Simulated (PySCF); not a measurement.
C₄H₂F₂N₂: NMR shielding calculation

System: C₄H₂F₂N₂ (2,6-difluoropyrazine), SMILES Fc1cncc(F)n1.
Method: GIAO PBE0/pcSseg-1 NMR shielding, non-relativistic, gas phase (PySCF 2.14.0).

The geometry comes from this level: GFN2-xTB, MD frame at 5100 fs, 300 K. Figures and captions count atoms from 1; the log counts them from 0 in places.

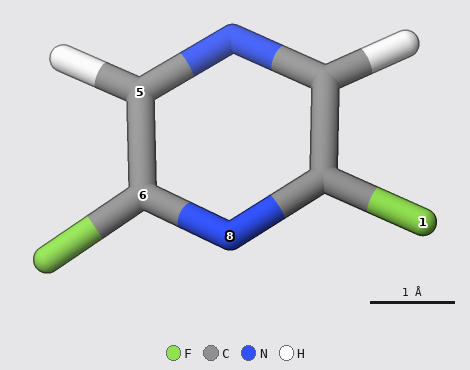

*The structure (stick view, seen at a tilt; atoms are numbered from 1 in the order of the input).*

Bond lengths as drawn: C–C 1.37 to 1.39 Å, C–F 1.33 to 1.38 Å, C–H 1.06 to 1.08 Å and C–N 1.29 to 1.33 Å.

The input
```
{"job": {"kind": "nmr", "xc": "PBE0", "basis": "pcSseg-1", "pop": false}, "charge": 0, "multiplicity": 1}
F      3.005992     1.927168    -0.043334
C      1.798886     2.022150     0.495629
C      0.743961     1.687113    -0.337176
N     -0.470506     1.540573     0.146446
C     -0.647464     1.697559     1.415301
C      0.439889     1.908665     2.229398
F      0.260736     1.845176     3.594973
N      1.664872     2.199294     1.810054
H      0.947534     1.395749    -1.357594
H     -1.625000     1.634859     1.824639
```

The first line tells a small driver script what to run in PySCF; the rest is the geometry in Å.

Run on 1 CPU thread, shared host.

Launch command:
```bash
OMP_NUM_THREADS=1 python <driver script> task.json out
```

Log
```
coarse grid: 9880 points
cycle   1  E = -462.1082887473  dE =  1.700e+00  |g| = 7.004e-01  |ddm| = 3.128e+00
cycle   2  E = -461.9899914629  dE =  1.183e-01  |g| = 1.098e+00  |ddm| = 1.128e+00
cycle   3  E = -462.1970204700  dE = -2.070e-01  |g| = 9.179e-02  |ddm| = 7.193e-01
cycle   4  E = -462.1976159870  dE = -5.955e-04  |g| = 7.430e-02  |ddm| = 1.183e-01
cycle   5  E = -462.1987953566  dE = -1.179e-03  |g| = 9.245e-03  |ddm| = 5.852e-02
cycle   6  E = -462.1988070461  dE = -1.169e-05  |g| = 5.237e-03  |ddm| = 1.068e-02
cycle   7  E = -462.1988133656  dE = -6.320e-06  |g| = 4.175e-04  |ddm| = 4.436e-03
final grid: 100768 points
cycle   8  E = -462.2544943156  dE = -3.345e-05  |g| = 7.312e-03  |ddm| = 2.446e-02
cycle   9  E = -462.2544813646  dE =  1.295e-05  |g| = 1.152e-02  |ddm| = 1.395e-02
cycle  10  E = -462.2545052880  dE = -2.392e-05  |g| = 9.500e-04  |ddm| = 8.233e-03
cycle  11  E = -462.2545054644  dE = -1.764e-07  |g| = 1.819e-04  |ddm| = 9.089e-04
cycle  12  E = -462.2545054689  dE = -4.496e-09  |g| = 1.061e-04  |ddm| = 1.909e-04
cycle  13  E = -462.2545054710  dE = -2.135e-09  |g| = 2.567e-05  |ddm| = 8.905e-05
cycle  14  E = -462.2545054711  dE = -1.319e-10  |g| = 8.830e-06  |ddm| = 2.372e-05
```

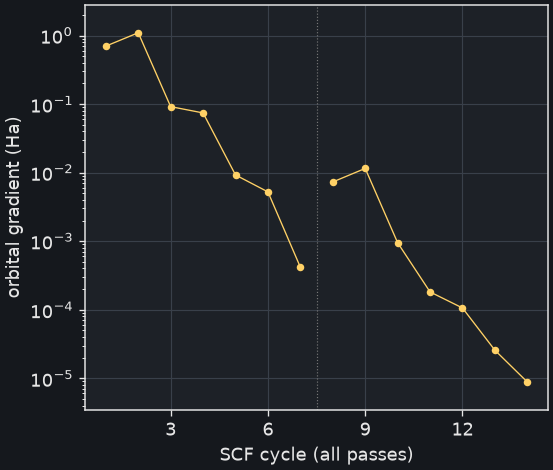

*Convergence of the self-consistent field: orbital gradient against the SCF cycle. The dotted line marks the change from a coarse to the final integration grid.*

The first 7 cycles use a coarse grid, the final grid takes over at cycle 8, and the field converges after 14 cycles in all.

```
converged SCF energy = -462.2545054711

GIAO shielding tensors (ppm)
atom      isotropic    diamagn.    paramagn.     s11        s22        s33       span
  0 F      248.579     473.090    -224.512    164.076    263.594    318.067    153.991
  1 C       13.541     260.295    -246.754    -77.985     36.413     82.196    160.180
  2 C       51.230     256.684    -205.453    -36.785     46.865    143.610    180.395
  3 N     -130.409     329.270    -459.678   -511.158   -187.007    306.939    818.097
  4 C       57.089     253.404    -196.315    -25.119     48.460    147.925    173.045
  5 C       13.711     256.428    -242.717    -69.314     38.977     71.470    140.784
  6 F      230.326     472.346    -242.020    127.557    244.342    319.079    191.523
  7 N      -37.139     336.953    -374.093   -250.421    -81.959    220.962    471.383
  8 H       23.235      32.119      -8.884     19.715     22.773     27.218      7.504
  9 H       23.490      30.547      -7.057     19.930     23.262     27.279      7.349
```

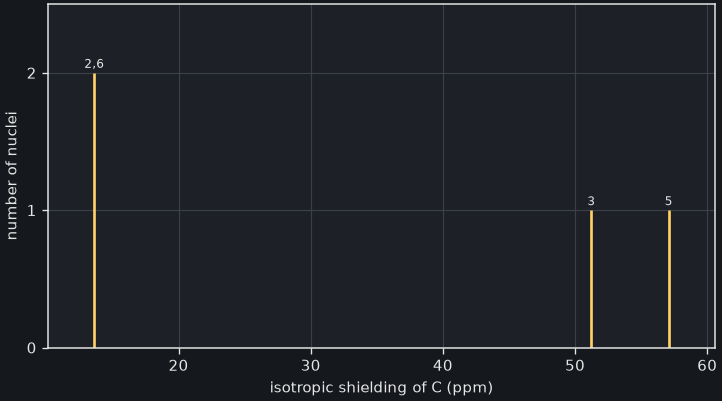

*Isotropic shieldings of the carbon nuclei in this fixed geometry, labelled by atom number; shielding grows to the right, so chemical shift grows to the left.*

The least shielded is C2 (13.5 ppm), the most shielded C5 (57.1 ppm).

Key numbers

| quantity | value |
| --- | --- |
| outcome | converged |
| total energy | −462.254505 hartree |
| HOMO | −8.11 eV |
| LUMO | −2.16 eV |
| dipole moment | 1.53 D |
| isotropic shielding, F | 230.3 to 248.6 ppm |
| isotropic shielding, C | 13.5 to 57.1 ppm |
| isotropic shielding, N | −130.4 to −37.1 ppm |
| isotropic shielding, H | 23.2 to 23.5 ppm |
| wall time | 13 s |
| peak memory | 0.72 GiB |

Hardware used: one thread of Arm Neoverse V1. The machine was shared with other jobs.
